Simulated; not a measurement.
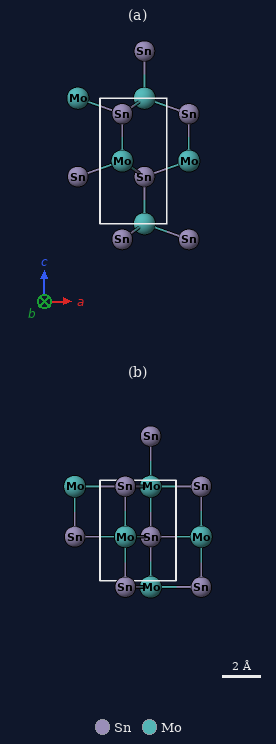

The structure of crystalline SnMo (a generated structure, set up in P6_3mc) (coarse preliminary run) before (top) and after (bottom) a relaxation, at one scale.

Style: ball-and-stick. Shown: the cell of the calculation, along the b axis.

Method: DFT PBE, scalar-relativistic, plane waves, PAW. Set-up: plane-wave cutoff 420 eV; k-point mesh 6 × 6 × 4; occupations gaussian; smearing width 0.1 eV; no spin polarisation; cell and atoms relaxed; force threshold 0.04 eV/Å; at most 70 steps.

**Describe what moved and what it gained.**

The largest moves relative to the cell, 0.34 Å, are those of Sn and Mo atoms. Largest moves by element: Sn 0.34 Å, Mo 0.34 Å. Cell: a = b 4.121 → 4.697 Å (+14.0 %), c 6.726 → 5.388 Å (−19.9 %). Volume +4.0 %. Near-neighbour distances that change, for instance: Mo–Sn 4.204 → 2.694 Å, Mo–Sn 2.524 → 2.712 Å. New bonds form: Mo–Sn (4.20 → 2.69 Å). Among the angles between lasting bonds that change: Mo–Sn–Mo 109.5° → 90.0°, Sn–Mo–Sn 109.5° → 90.0°, Mo–Sn–Mo 109.5° → 120.0°. The space group (tolerance 0.01 Å) goes from P6_3mc (No. 186) to P6_3/mmc (No. 194). Over 9 accepted moves (10 points after the start) the energy falls by 852 meV per atom. Largest force component: 0.023 eV/Å at the start, 0.002 eV/Å at the end. The pressure goes from 16.82 to 0.24 GPa. At 1 point the geometry stayed and the basis and grid were re-selected for the new cell (energy shift of 3.5 meV per atom at most each time). Cost: 80 s on 1 thread of Arm Neoverse V1, on a shared host, peak memory 0.36 GiB.
